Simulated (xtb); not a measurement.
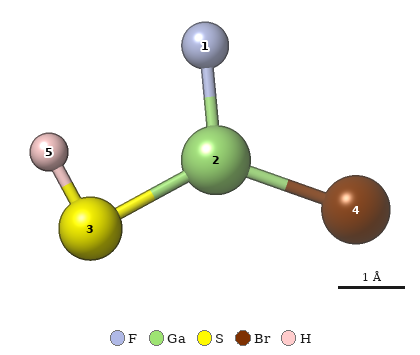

Figure 1. The input geometry (ball-and-stick view, seen on its broad side; atoms are numbered from 1 in the order of the input). Sticks mark near contacts. Bond lengths as drawn: Br–Ga 2.28 Å, F–Ga 1.77 Å, Ga–S 2.22 Å and H–S 1.33 Å.

## GaHSBrF: property calculation

GaHSBrF, computed with GFN2-xTB, GBSA solvent chcl3 (xtb 6.7.1).

The geometry comes from this level: GFN2-xTB.

The program's output
```
* xtb version 6.7.1
   ID    Z sym.   atoms
    1    9 F      1
    2   31 Ga     2
    3   16 S      3
    4   35 Br     4
    5    1 H      5

           -------------------------------------------------
          |                Calculation Setup                |
           -------------------------------------------------

          program call               : xtb coord --ceh --gfn 2 --cma --gbsa chcl3
          coordinate file            : coord
          omp threads                :                     1

------------------------------------
 Calculation of CEH charges
 CEH charges written to ceh.charges
------------------------------------

           -------------------------------------------------
          |                 G F N 2 - x T B                 |
           -------------------------------------------------

      * Hamiltonian:
        H0-scaling (s, p, d)           1.850000    2.230000    2.230000
        zeta-weighting                 0.500000
      * Dispersion:
        s8                             2.700000
        a1                             0.520000
        a2                             5.000000
        s9                             5.000000
      * Repulsion:
        kExp                           1.500000    1.000000
        rExp                           1.000000
      * Coulomb:
        alpha                          2.000000
        third order                    shell-resolved
        anisotropic                    true
        a3                             3.000000
        a5                             4.000000
        cn-shift                       1.200000
        cn-exp                         4.000000
        max-rad                        5.000000

      * Solvation model:               GBSA
        Solvent                        chcl3
        Parameter file                 internal GFN2-xTB/GBSA
        Dielectric constant                4.8100E+00
        Reference state                gsolv [1 M gas/solution]
        Free energy shift                  4.1068E-03 Eh       2.5771E+00 kcal/mol
        Temperature                        2.9815E+02 K
        Density                            1.4900E+00 kg/L
        Solvent mass                       1.1938E+02 g/mol
        Interaction kernel             Still
        Born radius scaling (c1)           1.3539E+00
        Born radii integrator          GBOBC
        Born offset                        1.4626E-02 a0       2.7639E-02 AA
        H-bond correction              false
        Ion screening                  false
        Surface tension                    1.0000E-05 Eh       1.5569E+01 dyn/cm
        Grid points                               230 per atom

          ...................................................
          :                      SETUP                      :
          :.................................................:
          :  # basis functions                  35          :
          :  # atomic orbitals                  32          :
          :  # shells                           12          :
          :  # electrons                        24          :
          :  max. iterations                   250          :
          :  Hamiltonian                  GFN2-xTB          :
          :  restarted?                      false          :
          :  GBSA solvation                   true          :
          :  PC potential                    false          :
          :  electronic temp.          300.0000000     K    :
          :  accuracy                    1.0000000          :
          :  -> integral cutoff          0.2500000E+02      :
          :  -> integral neglect         0.1000000E-07      :
          :  -> SCF convergence          0.1000000E-05 Eh   :
          :  -> wf. convergence          0.1000000E-03 e    :
          :  Broyden damping             0.4000000          :
          :  net charge                          0          :
          :  unpaired electrons                  0          :
          ...................................................

 iter      E             dE          RMSdq      gap      omega  full diag
   1    -13.9468843 -0.139469E+02  0.166E+01    3.42       0.0  T
   2    -13.9617311 -0.148469E-01  0.109E+01    3.05       1.0  T
   3    -13.9632244 -0.149330E-02  0.286E+00    2.94       1.0  T
   4    -13.9642826 -0.105820E-02  0.195E+00    2.88       1.0  T
   5    -13.9645814 -0.298768E-03  0.679E-01    2.95       1.0  T
   6    -13.9647191 -0.137695E-03  0.561E-01    2.93       1.0  T
   7    -13.9645096  0.209527E-03  0.691E-01    2.97       1.0  T
   8    -13.9649539 -0.444333E-03  0.152E-01    2.92       1.0  T
   9    -13.9649547 -0.826972E-06  0.471E-02    2.92       1.0  T
  10    -13.9649562 -0.146626E-05  0.109E-02    2.92       4.1  T
  11    -13.9649562 -0.330242E-07  0.608E-03    2.92       7.4  T
  12    -13.9649563 -0.271621E-07  0.440E-03    2.92      10.2  T
  13    -13.9649563 -0.969563E-08  0.117E-03    2.92      38.1  T
  14    -13.9649563 -0.462132E-09  0.100E-03    2.92      44.7  T
  15    -13.9649563 -0.941398E-10  0.770E-05    2.92     580.5  T
  16    -13.9649563 -0.162537E-11  0.884E-05    2.92     506.1  T

   *** convergence criteria satisfied after 16 iterations ***

         #    Occupation            Energy/Eh            Energy/eV
      -------------------------------------------------------------
         1        2.0000           -0.8709258             -23.6991
       ...           ...                  ...                  ...
         6        2.0000           -0.5234103             -14.2427
         7        2.0000           -0.5224669             -14.2170
         8        2.0000           -0.5090988             -13.8533
         9        2.0000           -0.4719138             -12.8414
        10        2.0000           -0.4704730             -12.8022
        11        2.0000           -0.4655968             -12.6695
        12        2.0000           -0.4380781             -11.9207 (HOMO)
        13                         -0.3306677              -8.9979 (LUMO)
        14                         -0.1919005              -5.2219
        15                         -0.1753228              -4.7708
        16                         -0.0940168              -2.5583
        17                         -0.0609813              -1.6594
       ...                                ...                  ...
        32                          2.2657162              61.6533
      -------------------------------------------------------------
                  HL-Gap            0.1074104 Eh            2.9228 eV
             Fermi-level           -0.3843729 Eh          -10.4593 eV

 SCC (total)                   0 d,  0 h,  0 min,  0.005 sec
 SCC setup                      ...        0 min,  0.000 sec (  2.099%)
 Dispersion                     ...        0 min,  0.000 sec (  0.386%)
 classical contributions        ...        0 min,  0.000 sec (  0.090%)
 integral evaluation            ...        0 min,  0.001 sec ( 16.926%)
 iterations                     ...        0 min,  0.003 sec ( 54.197%)
 molecular gradient             ...        0 min,  0.001 sec ( 25.115%)
 printout                       ...        0 min,  0.000 sec (  1.055%)

         :::::::::::::::::::::::::::::::::::::::::::::::::::::
         ::                     SUMMARY                     ::
         :::::::::::::::::::::::::::::::::::::::::::::::::::::
         :: total energy             -13.943363892642 Eh    ::
         :: total w/o Gsasa/hb       -13.936057827830 Eh    ::
         :: gradient norm              0.008294703240 Eh/a0 ::
         :: HOMO-LUMO gap              2.922786548815 eV    ::
         ::.................................................::
         :: SCC energy               -13.964955279587 Eh    ::
         :: -> isotropic ES            0.041305373014 Eh    ::
         :: -> anisotropic ES         -0.002534194749 Eh    ::
         :: -> anisotropic XC         -0.010369861887 Eh    ::
         :: -> dispersion             -0.003513794184 Eh    ::
         :: -> Gsolv                  -0.013693110657 Eh    ::
         ::    -> Gelec               -0.006387045846 Eh    ::
         ::    -> Gsasa               -0.011412859586 Eh    ::
         ::    -> Ghb                  0.000000000000 Eh    ::
         ::    -> Gshift               0.004106794775 Eh    ::
         :: repulsion energy           0.021591386945 Eh    ::
         :: add. restraining           0.000000000000 Eh    ::
         :: total charge               0.000000000000 e     ::
         :::::::::::::::::::::::::::::::::::::::::::::::::::::

           -------------------------------------------------
          |                Property Printout                |
           -------------------------------------------------

    * Orbital Energies and Occupations

         #    Occupation            Energy/Eh            Energy/eV
      -------------------------------------------------------------
         1        2.0000           -0.8709258             -23.6991
         2        2.0000           -0.8278667             -22.5274
         3        2.0000           -0.7569320             -20.5972
         4        2.0000           -0.5955585             -16.2060
         5        2.0000           -0.5346373             -14.5482
         6        2.0000           -0.5234103             -14.2427
         7        2.0000           -0.5224669             -14.2170
         8        2.0000           -0.5090988             -13.8533
         9        2.0000           -0.4719138             -12.8414
        10        2.0000           -0.4704730             -12.8022
        11        2.0000           -0.4655968             -12.6695
        12        2.0000           -0.4380781             -11.9207 (HOMO)
        13                         -0.3306677              -8.9979 (LUMO)
        14                         -0.1919005              -5.2219
        15                         -0.1753228              -4.7708
        16                         -0.0940168              -2.5583
        17                         -0.0609813              -1.6594
        18                         -0.0490748              -1.3354
        19                         -0.0398965              -1.0856
        20                         -0.0298685              -0.8128
        21                         -0.0098864              -0.2690
        22                         -0.0038876              -0.1058
        23                          0.0097958               0.2666
       ...                                ...                  ...
        32                          2.2657162              61.6533
      -------------------------------------------------------------
                  HL-Gap            0.1074104 Eh            2.9228 eV
             Fermi-level           -0.3843729 Eh          -10.4593 eV

     #   Z          covCN         q      C6AA      α(0)
     1   9 F        0.692    -0.309    12.441     4.164
     2  31 Ga       2.373     0.164   214.561    32.849
     3  16 S        1.786    -0.094   144.948    20.264
     4  35 Br       0.817    -0.008   184.920    21.925
     5   1 H        0.923     0.247     0.890     1.476

 Mol. C6AA /au·bohr⁶  :       1951.659311
 Mol. C8AA /au·bohr⁸  :     130596.415454
 Mol. α(0) /au        :         80.677828

Wiberg/Mayer (AO) data.
largest (>0.10) Wiberg bond orders for each atom

 ---------------------------------------------------------------------------
     #   Z sym  total        # sym  WBO       # sym  WBO       # sym  WBO
 ---------------------------------------------------------------------------
     1   9 F    1.217 --     2 Ga   1.059
     2  31 Ga   3.521 --     4 Br   1.239     3 S    1.163     1 F    1.059
     3  16 S    2.372 --     2 Ga   1.163     5 H    0.876     4 Br   0.241
     4  35 Br   1.547 --     2 Ga   1.239     3 S    0.241
     5   1 H    0.939 --     3 S    0.876
 ---------------------------------------------------------------------------

Topologies differ in total number of bonds
Writing topology from bond orders to xtbtopo.mol

molecular dipole:
                 x           y           z       tot (Debye)
 q only:       -0.679      -0.888      -0.001
   full:       -1.616      -0.355      -0.008       4.207
molecular quadrupole (traceless):
                xx          xy          yy          xz          yz          zz
 q only:        0.635      -5.392      -3.689      -0.009      -0.002       3.054
  q+dip:      -16.926      -1.021       4.057      -0.079      -0.004      12.869
   full:      -18.596      -1.256       3.376      -0.087      -0.009      15.221

           -------------------------------------------------
          | TOTAL ENERGY              -13.943363892642 Eh   |
          | GRADIENT NORM               0.008294703240 Eh/α |
          | HOMO-LUMO GAP               2.922786548815 eV   |
           -------------------------------------------------

------------------------------------------------------------------------
------------------------------------------------------------------------
 total:
 *  cpu-time:     0 d,  0 h,  0 min,  0.015 sec
 * ratio c/w:     1.000 speedup
 SCF:
 *  cpu-time:     0 d,  0 h,  0 min,  0.005 sec
 * ratio c/w:     1.000 speedup
```

Standard error
```
normal termination of xtb
```

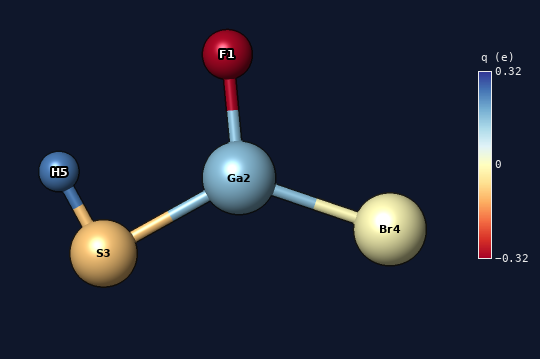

Figure 2. Mulliken charges, as the colour of each atom (ball-and-stick view, seen on its broad side; atoms are numbered from 1 in the order of the input). By element: F −0.31, Ga +0.16, S −0.09, Br −0.01 and H +0.25 e.

This output came from the following input.

Input file (coord)
```
$coord angs
    -0.3440600    -1.4667600     0.9617100  F
    -0.4720800    -0.0971900    -0.1529500  Ga
     1.3618300     1.1536600    -0.2426700  S
    -2.4889600     0.0587300    -1.2155200  Br
     1.9432700     0.3515600     0.6494300  H
$end
```

Launched with:
```bash
xtb coord --ceh --gfn 2 --cma --gbsa chcl3 > run.log 2> xtb.err
```

Results in brief

| quantity | value |
| --- | --- |
| outcome | converged |
| electrons treated | 24 |
| total energy | −13.943364 hartree |
| dispersion energy | −0.003514 hartree |
| solvation energy | −0.013693 hartree |
| basis functions | 35 |
| HOMO | −11.92 eV |
| LUMO | −9.00 eV |
| dipole moment | 4.20 D |
| hardware | 1 thread of Intel Xeon (Sapphire Rapids), 128 GiB of memory available, shared host |
| peak memory | 0.07 GiB |
